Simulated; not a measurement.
# BH₂O (doublet): inputs that go wrong at distance O2–H4 = 0.771 Å

2 inputs are run for BH₂O (doublet) as typed; the log has to tell whether the result can be used and what must change.

The runs use an electronic-structure code, Gaussian basis; the settings change from run to run.

## (1) What is computed

The geometry derives from a PBE0/def2-TZVP stationary point (not a proven minimum). One bond is set to the value named and the two fragments are kept rigid.

4 atoms, charge 0, spin multiplicity 2.

Atoms are counted from 1 here; the program's logs count them from 0.

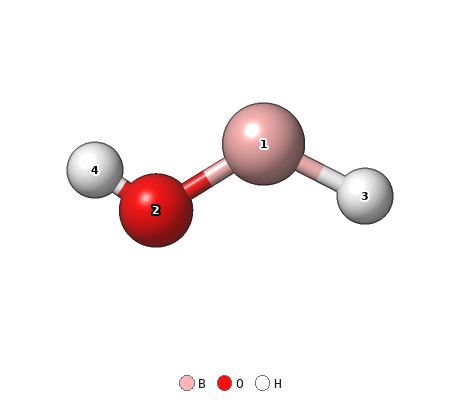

The structure; boron pink, oxygen red, hydrogen white; atoms are numbered from 1 in the order of the file.

## (2) Input 1

in.yaml reads:

```yaml
crystal:
  periodic: [false, false, false]
  atoms:
    - {symbol: B, position_ang: [0.000000, -0.243384, 0.737096]}
    - {symbol: O, position_ang: [0.000000, 0.155776, -0.534792]}
    - {symbol: H, position_ang: [0.000000, 0.554017, 1.634743]}
    - {symbol: H, position_ang: [0.000000, -0.416218, -1.051768]}
basis:
  gaussian: {orbitals: cc-pVDZ}
magnetization: {spin_polarized: false, initial_magnetization: 1}
correlation: {method: sc_nevpt2, electrons: all, active_space: {window: {electrons: 3, orbitals: 3}, places: [1, 2]}}
```

Run with:

```bash
$ dft run in.yaml --threads 1 --pin off --events-out ev --progress --plain --max-ram 2393MiB
```

Log:

```text
Error: invalid value for `correlation.active_space`: name one of window, places and ras
```

Run time: 0.03 s. Hardware: 1 thread of Arm Neoverse V1, shared host.

Diagnosis: The run was refused. The active space is defined twice. To mend it, keep one definition.

## (3) Input 2

in.yaml reads:

```yaml
crystal:
  periodic: [false, false, false]
  atoms:
    - {symbol: B, position_ang: [0.000000, -0.243384, 0.737096]}
    - {symbol: O, position_ang: [0.000000, 0.155776, -0.534792]}
    - {symbol: H, position_ang: [0.000000, 0.554017, 1.634743]}
    - {symbol: H, position_ang: [0.000000, -0.416218, -1.051768]}
basis:
  gaussian: {orbitals: "6-31++G**"}
magnetization: {spin_polarized: false, initial_magnetization: 1}
hamiltonian: {pseudopotentials: {relativity: scalar}}
correlation: {method: mp4, electrons: valence, diis_vectors: 4}
```

The command is unchanged.

Log:

```text
Error: YAML parse error: error: line 12 column 23: unknown variant `mp4`, expected one of mp2, rpa, ccsd, ccsd_t, bccd, bccd_t, ccsdt, ccsdt_q, ccsdt_q_b, ccsdtq, fci, sc_nevpt2, fic_nevpt4_sd, fic_mrcisd_q, fic_mrcisd_q_relaxed
  --> <input>:12:23
   |
10 | magnetization: {spin_polarized: false, initial_magnetization: 1}
11 | hamiltonian: {pseudopotentials: {relativity: scalar}}
12 | correlation: {method: mp4, electrons: valence, diis_vectors: 4}
   |                       ^ unknown variant `mp4`, expected one of mp2, rpa, ccsd, ccsd_t, bccd, bccd_t, ccsdt, ccsdt_q, ccsdt_q_b, ccsdtq, fci, sc_nevpt2, fic_nevpt4_sd, fic_mrcisd_q, fic_mrcisd_q_relaxed
```

It took 0.03 s on 1 thread of Arm Neoverse V1, shared host.

**Diagnosis.** The run was refused. The method's name isn't one that the program knows. Cure: name one from the list in the message.

## (4) How the runs ended

| input | level | ended | cause | time |
| --- | --- | --- | --- | --- |
| 1 | NEVPT2(3,3)/cc-pVDZ | refused | the active space is defined twice | 0.03 s |
| 2 | 'mp4'/6-31++G** | refused | the method's name isn't one that the program knows | 0.03 s |

2 refused.
